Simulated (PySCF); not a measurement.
**C₇H₈B−: runs on many settings**

Which settings matter for C₇H₈B− (`C=Cc1cc[bH-]cc1`)?

The runs use PySCF 2.14.0, with density-fitted response routines of our own; the level of theory stands in each step. All values are computed, except where a source is named. Atoms are numbered from 0 throughout.

## Step 1: Starting geometry

16 atoms, charge -1, multiplicity 1; geometry from: GFN2-xTB.

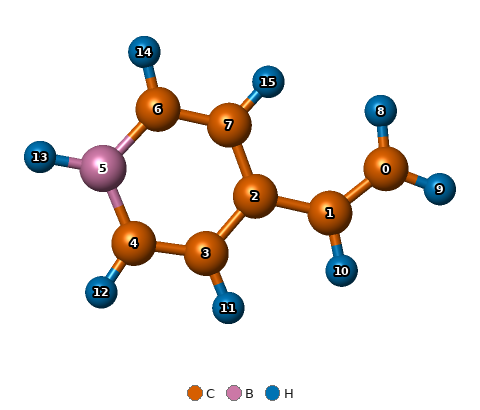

As it starts; carbon orange, boron pink, hydrogen blue, atoms numbered; sticks join atoms by distance.

## Step 2: NMR shieldings: HCTH407/pcSseg-1

Job settings and geometry (Å):

```
{"job": {"kind": "nmr", "xc": "HCTH407", "basis": "pcSseg-1", "pop": false}, "charge": -1, "multiplicity": 1}
C     -2.853385     0.123655     0.285050
C     -1.754980    -0.642129     0.201669
C     -0.382712    -0.253582     0.042398
C      0.600558    -1.263115     0.001800
C      1.939598    -1.002436    -0.135583
B      2.431088     0.417767    -0.254434
C      1.338469     1.457035    -0.214928
C      0.024892     1.090106    -0.071944
H     -2.821458     1.199557     0.234365
H     -3.836115    -0.309267     0.410689
H     -1.910030    -1.719936     0.264563
H      0.247230    -2.295319     0.089395
H      2.601680    -1.875132    -0.153032
H      3.591175     0.696289    -0.370648
H      1.529668     2.532528    -0.297212
H     -0.753278     1.852922    -0.043561
```

Level: GIAO HCTH407/pcSseg-1 NMR shielding, non-relativistic, gas phase.

Command:

```console
$ OMP_NUM_THREADS=1 python probes_run.py task.json out
```

One launch serves the whole session: the jobs run in the order shown.

Output:

```text
coarse grid: 13648 points
cycle   1  E = -296.1167622777  dE =  9.061e-01  |g| = 7.907e-01  |ddm| = 4.026e+00
cycle   2  E = -295.6364093740  dE =  4.804e-01  |g| = 1.448e+00  |ddm| = 3.669e+00
cycle   3  E = -296.2767381550  dE = -6.403e-01  |g| = 3.838e-01  |ddm| = 3.052e+00
cycle   4  E = -296.3248573453  dE = -4.812e-02  |g| = 1.019e-01  |ddm| = 5.905e-01
cycle   5  E = -296.3270992248  dE = -2.242e-03  |g| = 6.178e-02  |ddm| = 1.719e-01
cycle   6  E = -296.3280661988  dE = -9.670e-04  |g| = 1.463e-02  |ddm| = 7.526e-02
cycle   7  E = -296.3281067115  dE = -4.051e-05  |g| = 8.412e-03  |ddm| = 2.150e-02
cycle   8  E = -296.3281270673  dE = -2.036e-05  |g| = 1.507e-03  |ddm| = 9.687e-03
cycle   9  E = -296.3281274128  dE = -3.455e-07  |g| = 9.932e-04  |ddm| = 2.170e-03
final grid: 132640 points
cycle  10  E = -296.3712205386  dE = -1.247e-04  |g| = 7.413e-03  |ddm| = 9.431e-02
cycle  11  E = -296.3711773814  dE =  4.316e-05  |g| = 1.354e-02  |ddm| = 2.896e-02
cycle  12  E = -296.3712341697  dE = -5.679e-05  |g| = 3.829e-03  |ddm| = 2.071e-02
cycle  13  E = -296.3712388531  dE = -4.683e-06  |g| = 4.245e-04  |ddm| = 4.920e-03
cycle  14  E = -296.3712388727  dE = -1.965e-08  |g| = 3.160e-04  |ddm| = 8.450e-04
cycle  15  E = -296.3712389012  dE = -2.849e-08  |g| = 7.214e-05  |ddm| = 4.115e-04
cycle  16  E = -296.3712389024  dE = -1.226e-09  |g| = 3.492e-05  |ddm| = 1.122e-04
cycle  17  E = -296.3712389028  dE = -3.477e-10  |g| = 3.970e-06  |ddm| = 3.943e-05
converged SCF energy = -296.3712389028

GIAO shielding tensors (ppm)
atom      isotropic    diamagn.    paramagn.     s11        s22        s33       span
  0 C      101.857     253.630    -151.774     18.202    122.992    164.377    146.175
  1 C       39.901     248.916    -209.015    -65.024     54.702    130.024    195.048
  2 C       64.672     255.066    -190.394     -8.291     32.535    169.772    178.062
  3 C       47.255     251.066    -203.811    -49.481     57.861    133.384    182.865
  4 C       56.754     250.451    -193.696    -65.468     67.341    168.390    233.858
  5 B       72.132     195.952    -123.820     21.309     63.996    131.091    109.782
  6 C       55.668     250.571    -194.903    -67.309     62.439    171.874    239.183
  7 C       59.152     251.869    -192.717    -45.946     57.927    165.474    211.420
  8 H       26.974      34.489      -7.515     23.757     26.499     30.667      6.910
  9 H       28.003      29.206      -1.203     26.290     26.371     31.348      5.057
 10 H       25.458      32.695      -7.237     23.091     23.716     29.568      6.477
 11 H       24.819      33.755      -8.935     22.201     23.528     28.729      6.527
 12 H       24.890      30.449      -5.559     23.000     23.637     28.035      5.035
 13 H       26.635      30.759      -4.124     25.049     26.327     28.528      3.479
 14 H       24.739      30.868      -6.129     22.810     23.328     28.080      5.270
 15 H       23.776      35.165     -11.389     19.717     22.662     28.948      9.230
```

Run time: 34 s. Hardware: 1 thread of Arm Neoverse V1, shared host; peak memory 0.66 GiB.

Shifts follow as δ = σ(reference) − σ, with reference shieldings (ppm) from runs at the same level and on the same kind of geometry: 1H TMS 31.67, 13C TMS 183.6, 11B BF3·OEt2 97.2. The references are single molecules in the gas phase. Atoms listed in one row are averaged.

| atoms | environment | σ (ppm) | δ (ppm) |
| --- | --- | --- | --- |
| C1 | alkene CH | 39.9 | 143.7 |
| C3, C7 | aromatic CH | 53.2 | 130.4 |
| C4, C6 | aromatic CH | 56.2 | 127.4 |
| C2 | substituted aromatic carbon | 64.7 | 119.0 |
| C0 | terminal =CH2 carbon | 101.9 | 81.8 |
| H11, H15 | hydrogen on an aromatic CH | 24.30 | 7.37 |
| H12, H14 | hydrogen on an aromatic CH | 24.81 | 6.86 |
| H10 | hydrogen on an alkene CH | 25.46 | 6.21 |
| H13 | hydrogen on a boron bonded to 2 C, in a 6-membered ring | 26.63 | 5.04 |
| H8 | hydrogen on a terminal =CH2 carbon | 26.97 | 4.70 |
| H9 | hydrogen on a terminal =CH2 carbon | 28.00 | 3.67 |
| B5 | boron bonded to 2 C, H, in a 6-membered ring | 72.1 | 25.1 |

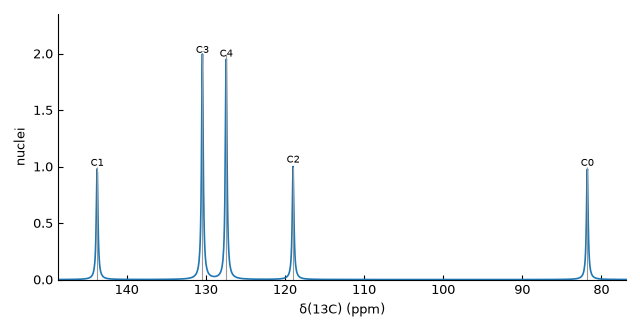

13C lines at the computed shifts, without couplings. Lines are broadened to a width of 0.25 ppm (Lorentzian).

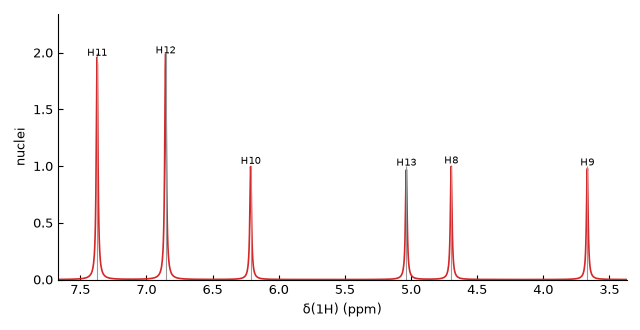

1H lines at the computed shifts, without couplings. Lines are broadened to a width of 0.01 ppm (Lorentzian).

Ring of atoms C2, C3, C4, B5, C6, C7: NICS(0) -5.1, NICS(1) -7.7, NICS(1)zz -20.8 ppm (means of both faces).

## Step 3: TDDFT and polarisability: PBE0/6-31G

The job, as its differences from that of step 2:

```diff
@@ -1,2 +1,2 @@
-{"job": {"kind": "nmr", "xc": "HCTH407", "basis": "pcSseg-1", "pop": false}, "charge": -1, "multiplicity": 1}
+{"job": {"kind": "uv", "xc": "PBE0", "basis": "6-31G", "nstates": 3, "ntriplets": 2, "tda": true, "grid": 4}, "charge": -1, "multiplicity": 1}
 C     -2.853385     0.123655     0.285050
```

Method: TDA PBE0/6-31G, vertical, gas phase, core orbitals frozen in the response.

Output:

```text
coarse grid: 13648 points
cycle   1  E = -295.9321336107  dE =  1.258e+00  |g| = 5.946e-01  |ddm| = 4.085e+00
cycle   2  E = -295.8976376082  dE =  3.450e-02  |g| = 6.844e-01  |ddm| = 2.192e+00
cycle   3  E = -296.0448283987  dE = -1.472e-01  |g| = 1.597e-01  |ddm| = 1.422e+00
cycle   4  E = -296.0526156090  dE = -7.787e-03  |g| = 3.278e-02  |ddm| = 2.696e-01
cycle   5  E = -296.0528687554  dE = -2.531e-04  |g| = 1.679e-02  |ddm| = 6.699e-02
cycle   6  E = -296.0529487897  dE = -8.003e-05  |g| = 3.078e-03  |ddm| = 2.444e-02
cycle   7  E = -296.0529510979  dE = -2.308e-06  |g| = 1.288e-03  |ddm| = 4.754e-03
final grid: 354024 points
cycle   8  E = -295.9859844137  dE = -2.985e-05  |g| = 7.667e-03  |ddm| = 3.736e-02
cycle   9  E = -295.9859835589  dE =  8.548e-07  |g| = 7.962e-03  |ddm| = 2.059e-02
cycle  10  E = -295.9860017833  dE = -1.822e-05  |g| = 8.399e-04  |ddm| = 1.083e-02
cycle  11  E = -295.9860019910  dE = -2.077e-07  |g| = 2.091e-04  |ddm| = 1.307e-03
cycle  12  E = -295.9860020023  dE = -1.129e-08  |g| = 8.406e-05  |ddm| = 3.615e-04
cycle  13  E = -295.9860020044  dE = -2.015e-09  |g| = 1.152e-05  |ddm| = 1.059e-04
cycle  14  E = -295.9860020044  dE = -1.808e-11  |g| = 8.115e-06  |ddm| = 2.322e-05
converged SCF energy = -295.9860020044

Static polarisability (au): isotropic 94.610, principal 30.454 93.801 159.575

Singlet excitations
state   eV       nm        f      main configurations
  1   4.6501    266.6   0.68868   H->L 0.91
  2   5.0829    243.9   0.02443   H-1->L 0.51, H->L+1 0.46
  3   5.9949    206.8   0.25474   H-1->L 0.45, H->L+1 0.42

Triplet excitations (Tamm-Dancoff, eV): 2.7479 4.0259
```

It took 15 s on 1 thread of Arm Neoverse V1, shared host.

Frontier orbitals and where they lie:

| orbital | eV | atoms |
| --- | --- | --- |
| HOMO−3 | -3.21 | C0 32 %, C1 28 %, C4 10 % |
| HOMO−2 | -2.96 | B5 23 %, C6 20 %, C4 20 % |
| HOMO−1 | -1.90 | C7 28 %, C3 27 %, C6 24 % |
| HOMO | -0.28 | C2 25 %, B5 22 %, C0 20 % |
| LUMO | 4.39 | C0 30 %, C1 27 %, B5 18 % |
| LUMO+1 | 5.72 | C6 28 %, C3 27 %, C4 26 % |
| LUMO+2 | 7.13 | H9 19 %, H10 18 %, C0 12 % |

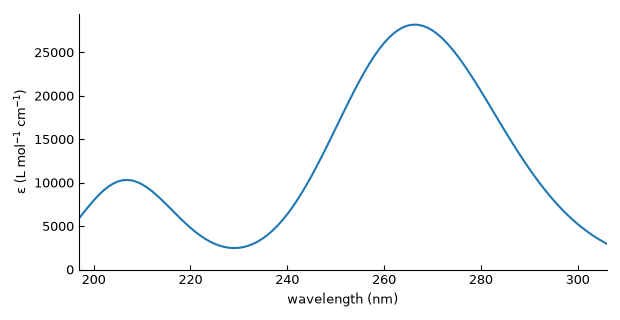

Absorption spectrum: each of the 3 states is a Gaussian band of 0.4 eV half-width at 1/e. Beyond the last state computed it falls off for lack of states.

Further results of this job:

| property | computed |
| --- | --- |
| polarisability (Å³) | 14.02 |
| HOMO–LUMO gap (eV) | 4.67 |
| −ε(HOMO) (eV) | 0.28 |

## Step 4: J couplings: PBE0/6-31G

The job, as its differences from that of step 3:

```diff
@@ -1,2 +1,2 @@
-{"job": {"kind": "uv", "xc": "PBE0", "basis": "6-31G", "nstates": 3, "ntriplets": 2, "tda": true, "grid": 4}, "charge": -1, "multiplicity": 1}
+{"job": {"kind": "j", "xc": "PBE0", "basis": "6-31G", "scf": {"guess": "random", "max_cycle": 91}}, "charge": -1, "multiplicity": 1}
 C     -2.853385     0.123655     0.285050
```

Level: PBE0/6-31G indirect spin-spin coupling, non-relativistic, gas phase.

Output:

```text
start from random orthonormal orbitals
final grid: 132640 points
cycle   1  E = -254.2061682779  dE = -1.256e+02  |g| = 8.389e+00  |ddm| = 8.159e+02
cycle   2  E = -195.2544219914  dE =  5.895e+01  |g| = 6.769e+00  |ddm| = 1.265e+02
cycle   3  E = -206.0374000628  dE = -1.078e+01  |g| = 1.024e+01  |ddm| = 1.450e+02
cycle   4  E = -266.6849192496  dE = -6.065e+01  |g| = 5.629e+00  |ddm| = 6.924e+01
cycle   5  E = -290.0861213620  dE = -2.340e+01  |g| = 3.421e+00  |ddm| = 4.814e+01
cycle   6  E = -293.9502432842  dE = -3.864e+00  |g| = 2.558e+00  |ddm| = 4.759e+00
cycle   7  E = -291.2993498020  dE =  2.651e+00  |g| = 2.975e+00  |ddm| = 3.280e+00
cycle   8  E = -290.8165851635  dE =  4.828e-01  |g| = 3.164e+00  |ddm| = 1.519e+00
cycle   9  E = -291.2230400812  dE = -4.065e-01  |g| = 2.987e+00  |ddm| = 9.767e-01
cycle  10  E = -295.0290264634  dE = -3.806e+00  |g| = 1.479e+00  |ddm| = 4.083e+00
cycle  11  E = -295.3168467550  dE = -2.878e-01  |g| = 1.360e+00  |ddm| = 4.464e+00
cycle  12  E = -295.9683211489  dE = -6.515e-01  |g| = 2.397e-01  |ddm| = 1.895e+00
cycle  13  E = -295.9790419990  dE = -1.072e-02  |g| = 1.584e-01  |ddm| = 5.538e-01
cycle  14  E = -295.9858134451  dE = -6.771e-03  |g| = 2.486e-02  |ddm| = 1.705e-01
cycle  15  E = -295.9859796051  dE = -1.662e-04  |g| = 9.403e-03  |ddm| = 3.663e-02
cycle  16  E = -295.9860022441  dE = -2.264e-05  |g| = 2.416e-03  |ddm| = 1.221e-02
cycle  17  E = -295.9860037041  dE = -1.460e-06  |g| = 1.057e-03  |ddm| = 3.968e-03
cycle  18  E = -295.9860040541  dE = -3.500e-07  |g| = 2.608e-04  |ddm| = 1.741e-03
cycle  19  E = -295.9860040705  dE = -1.638e-08  |g| = 1.194e-04  |ddm| = 5.536e-04
cycle  20  E = -295.9860040750  dE = -4.464e-09  |g| = 3.088e-05  |ddm| = 1.872e-04
cycle  21  E = -295.9860040753  dE = -3.167e-10  |g| = 8.093e-06  |ddm| = 6.290e-05
converged SCF energy = -295.9860040753

Indirect spin-spin couplings (Hz)
  i      j    bonds     total        FC       PSO       DSO        SD
  0 C    1 C    1     87.087    94.262    -7.346     0.171         -
  0 C    2 C    2     -4.231    -3.889    -0.314    -0.027         -
  0 C    3 C    3      7.547     7.160     0.459    -0.072         -
  0 C    4 C    4     -1.041    -1.081     0.104    -0.064         -
  0 C    5 B    5      3.695     3.216    -0.045    -0.065     0.589
  0 C    6 C    4     -1.629    -1.588     0.010    -0.050         -
  0 C    7 C    3      5.525     5.371     0.142     0.013         -
  0 C    8 H    1    158.965   157.299     0.887     0.780         -
  0 C    9 H    1    159.435   157.621     1.077     0.737         -
  0 C   10 H    2     -6.170    -4.579    -1.180    -0.411         -
  0 C   11 H    4     -1.169    -1.114     0.188    -0.243         -
  0 C   12 H    5      0.425     0.558     0.116    -0.249         -
  0 C   13 H    6     -1.634    -1.501     0.057    -0.190         -
  0 C   15 H    4     -0.877    -0.949    -0.178     0.250         -
  1 C    2 C    1     72.987    75.625    -2.919     0.282         -
  1 C    3 C    2     -1.508    -1.453    -0.072     0.017         -
  1 C    4 C    3      5.304     5.260     0.109    -0.065         -
  1 C    5 B    4     -2.875    -2.663     0.069    -0.072    -0.209
  1 C    6 C    3      5.149     4.981     0.236    -0.068         -
  1 C    7 C    2     -1.306    -1.477     0.167     0.004         -
  1 C    8 H    2     -7.027    -5.128    -1.462    -0.437         -
  1 C    9 H    2     -6.897    -5.048    -1.395    -0.454         -
  1 C   10 H    1    144.805   143.457     0.300     1.047         -
  1 C   11 H    3      6.744     6.705    -0.129     0.169         -
  1 C   12 H    4     -0.240    -0.108     0.126    -0.259         -
  1 C   13 H    5      1.148     1.270     0.110    -0.233         -
  1 C   14 H    4      0.401     0.535     0.147    -0.281         -
  1 C   15 H    3      3.754     3.866    -0.190     0.078         -
  2 C    3 C    1     77.366    81.909    -4.831     0.288         -
  2 C    4 C    2     -0.876    -0.537    -0.337    -0.002         -
  2 C    5 B    3     13.062    12.131     0.185     0.015     0.732
  2 C    6 C    2     -1.028    -0.748    -0.280    -0.000         -
  2 C    7 C    1     77.364    81.864    -4.792     0.292         -
  2 C    8 H    3      5.520     5.743    -0.244     0.020         -
  2 C    9 H    3      9.349     9.834    -0.081    -0.404         -
  2 C   10 H    2     -1.831    -1.228    -0.528    -0.075         -
  2 C   11 H    2     -1.024     0.007    -0.907    -0.124         -
  2 C   12 H    3      8.249     8.695    -0.035    -0.412         -
  2 C   13 H    4     -2.194    -2.037     0.093    -0.251         -
  2 C   14 H    3      8.303     8.729    -0.017    -0.410         -
  2 C   15 H    2     -1.549    -0.568    -0.870    -0.111         -
  3 C    4 C    1     71.466    77.519    -6.271     0.218         -
  3 C    5 B    2     -6.334    -6.147     0.118    -0.015    -0.290
  3 C    6 C    3      7.247     7.014     0.225     0.008         -
  3 C    7 C    2     -2.454    -2.287    -0.174     0.007         -
  3 C    8 H    4     -1.654    -1.552     0.160    -0.261         -
  3 C    9 H    4     -1.353    -1.282     0.185    -0.256         -
  3 C   10 H    3      6.032     6.048    -0.214     0.199         -
  3 C   11 H    1    140.824   139.226     0.495     1.102         -
  3 C   12 H    2     -5.555    -4.074    -1.216    -0.265         -
  3 C   13 H    3      6.218     6.435     0.112    -0.328         -
  3 C   14 H    4     -2.108    -1.857     0.131    -0.382         -
  3 C   15 H    3      6.150     6.544     0.059    -0.453         -
  4 C    5 B    1     82.821    85.074    -2.892     0.241     0.398
  4 C    6 C    2      1.633     1.397     0.213     0.023         -
  4 C    7 C    3      7.456     7.211     0.237     0.007         -
  4 C    8 H    5      0.705     0.835     0.078    -0.208         -
  4 C    9 H    5      0.955     1.100     0.093    -0.239         -
  4 C   10 H    4     -0.488    -0.349     0.080    -0.219         -
  4 C   11 H    2     -5.850    -4.367    -1.137    -0.346         -
  4 C   12 H    1    131.871   130.128     0.815     0.927         -
  4 C   13 H    2     -0.368     0.333    -0.593    -0.108         -
  4 C   14 H    3      6.255     6.519     0.119    -0.382         -
  4 C   15 H    4     -2.391    -2.144     0.146    -0.392         -
  5 B    6 C    1     82.866    85.028    -2.765     0.241     0.361
  5 B    7 C    2     -6.283    -6.091     0.121    -0.015    -0.297
  5 B    8 H    6     -1.499    -1.357     0.063    -0.197    -0.008
  5 B    9 H    6     -1.578    -1.360     0.072    -0.281    -0.009
  5 B   10 H    5      0.406     0.654     0.088    -0.308    -0.029
  5 B   11 H    3      7.379     7.832     0.154    -0.574    -0.032
  5 B   12 H    2     -1.474    -0.573    -0.502    -0.408     0.009
  5 B   13 H    1    126.793   126.480    -0.761     0.960     0.113
  5 B   14 H    2     -1.092    -0.226    -0.477    -0.401     0.012
  5 B   15 H    3      7.494     7.945     0.150    -0.566    -0.034
  6 C    7 C    1     72.477    78.714    -6.457     0.220         -
  6 C    8 H    5      0.615     0.663     0.049    -0.097         -
  6 C    9 H    5      0.492     0.661     0.094    -0.263         -
  6 C   10 H    4      0.227     0.406     0.147    -0.326         -
  6 C   11 H    4     -2.198    -1.958     0.156    -0.396         -
  6 C   12 H    3      6.142     6.403     0.122    -0.383         -
  6 C   13 H    2      0.132     0.806    -0.566    -0.108         -
  6 C   14 H    1    131.755   130.101     0.727     0.926         -
  6 C   15 H    2     -6.275    -4.757    -1.182    -0.336         -
  7 C    8 H    4     -1.203    -1.275    -0.203     0.275         -
  7 C    9 H    4     -1.441    -1.296     0.134    -0.278         -
  7 C   10 H    3      5.584     5.850     0.156    -0.422         -
  7 C   11 H    3      5.483     5.875     0.062    -0.455         -
  7 C   12 H    4     -2.197    -1.951     0.135    -0.380         -
  7 C   13 H    3      6.386     6.603     0.109    -0.326         -
  7 C   14 H    2     -5.625    -4.097    -1.271    -0.257         -
  7 C   15 H    1    142.315   140.691     0.500     1.124         -
  8 H    9 H    2     -5.550    -3.998     1.610    -3.162         -
  8 H   10 H    3     16.122    18.623     0.583    -3.084         -
  8 H   11 H    5     -0.204     0.533     0.431    -1.169         -
  8 H   12 H    6     -0.730    -0.143     0.342    -0.928         -
  8 H   13 H    7      0.368     0.730     0.236    -0.598         -
  8 H   15 H    5      1.795     0.043    -1.164     2.916         -
  9 H   10 H    3     12.208    12.836    -0.291    -0.336         -
  9 H   12 H    6     -0.528    -0.004     0.305    -0.829         -
  9 H   13 H    7      0.261     0.736     0.277    -0.751         -
  9 H   14 H    6     -0.587    -0.029     0.320    -0.878         -
  9 H   15 H    5     -0.267     0.372     0.283    -0.922         -
 10 H   11 H    4      0.556    -0.784    -0.879     2.219         -
 10 H   12 H    5     -0.245     0.137     0.263    -0.645         -
 10 H   13 H    6     -0.824    -0.291     0.354    -0.887         -
 10 H   15 H    4     -1.784    -0.707     0.587    -1.664         -
 11 H   12 H    3     11.172    11.571    -0.298    -0.101         -
 11 H   13 H    4     -0.320     0.560     0.519    -1.399         -
 11 H   14 H    5     -0.564     0.511     0.617    -1.692         -
 11 H   15 H    4      0.211     1.365     0.648    -1.802         -
 12 H   13 H    3      5.169     5.496     0.062    -0.390         -
 12 H   14 H    4      0.570     1.581     0.601    -1.612         -
 12 H   15 H    5     -0.461     0.608     0.608    -1.677         -
 13 H   14 H    3      5.007     5.321     0.065    -0.379         -
 13 H   15 H    4     -0.346     0.523     0.510    -1.379         -
 14 H   15 H    3     11.656    12.027    -0.324    -0.047         -
```

Run time: 17 s. Hardware: 1 thread of Arm Neoverse V1, shared host.

Despite a poor start guess, the SCF converged in 21 cycles.

This basis has no tight s functions, so the Fermi-contact terms are rough.

Beyond four bonds or across contacts, the largest of 1 Hz or more: C0–B5 3.7 Hz, H8–H15 1.8 Hz, C0–H13 -1.6 Hz, B5–H9 -1.6 Hz.

Couplings of 1 Hz or more over one to four bonds, nine at most for each number, with means over like pairs (isotopes 11B, 13C, 1H):

| pair | bonds | J (Hz) | Fermi contact (Hz) | dihedral (°) |
| --- | --- | --- | --- | --- |
| C0–H9 | 1 | 159.4 | 157.6 | – |
| C0–H8 | 1 | 159.0 | 157.3 | – |
| C1–H10 | 1 | 144.8 | 143.5 | – |
| C3–H11 | 1 | 141.6 | 140.0 | – |
| C4–H12 | 1 | 131.8 | 130.1 | – |
| B5–H13 | 1 | 126.8 | 126.5 | – |
| C0–C1 | 1 | 87.1 | 94.3 | – |
| C4–B5 | 1 | 82.8 | 85.1 | – |
| C2–C3 | 1 | 77.4 | 81.9 | – |
| C1–H8 | 2 | -7.0 | -5.1 | – |
| C1–H9 | 2 | -6.9 | -5.0 | – |
| C3–B5 | 2 | -6.3 | -6.1 | – |
| C0–H10 | 2 | -6.2 | -4.6 | – |
| C4–H11 | 2 | -6.1 | -4.6 | – |
| C3–H12 | 2 | -5.6 | -4.1 | – |
| H8–H9 | 2 | -5.5 | -4.0 | – |
| C0–C2 | 2 | -4.2 | -3.9 | – |
| C3–C7 | 2 | -2.5 | -2.3 | – |
| H8–H10 | 3 | 16.1 | 18.6 | -180 |
| C2–B5 | 3 | 13.1 | 12.1 | – |
| H9–H10 | 3 | 12.2 | 12.8 | 0 |
| H11–H12 | 3 | 11.4 | 11.8 | 0 |
| C2–H9 | 3 | 9.3 | 9.8 | -180 |
| C2–H12 | 3 | 8.3 | 8.7 | 180 |
| B5–H11 | 3 | 7.4 | 7.9 | -180 |
| C3–C6 | 3 | 7.4 | 7.1 | – |
| C0–C3 | 3 | 6.5 | 6.3 | – |
| C1–B5 | 4 | -2.9 | -2.7 | – |
| C4–H15 | 4 | -2.3 | -2.1 | – |
| C2–H13 | 4 | -2.2 | -2.0 | – |
| C3–H14 | 4 | -2.2 | -1.9 | – |
| C3–H8 | 4 | -1.4 | -1.4 | – |
| C3–H9 | 4 | -1.4 | -1.3 | – |
| C0–C4 | 4 | -1.3 | -1.3 | – |
| C0–H11 | 4 | -1.0 | -1.0 | – |

The spin-dipole term was solved for some atoms only; pairs without it lack that part.

Quadrupole couplings from the field gradients of the same density:

| atom | isotope | eQq/h (MHz) | η |
| --- | --- | --- | --- |
| B5 | 11B | 2.638 | 0.19 |

Joined with the shifts from before (HCTH407/pcSseg-1, unscaled), the couplings predict the line list below for 500 MHz. Couplings to quadrupolar nuclei are left out.

1H NMR δ 7.37 (d, J = 11.4 Hz, 2H), 6.86 (m, 2H), 6.21 (dd, J = 16.1, 12.2 Hz, 1H), 5.04 (br, 1H), 4.70 (dd, J = 16.1, 5.5 Hz, 1H), 3.67 (dd, J = 12.2, 5.5 Hz, 1H). The letters are first-order; like nuclei with unlike couplings give more lines.

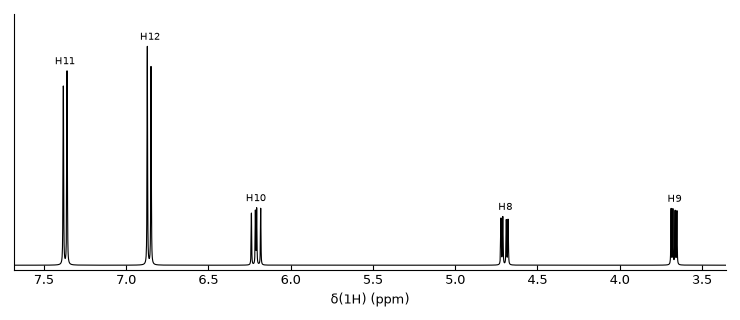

Simulated proton spectrum at 500 MHz, by exact diagonalisation of each spin system; lines 1.2 Hz wide, exchangeable protons uncoupled, protons on B, Al or Ga left out.

(Part 1 of 2 ends here.)
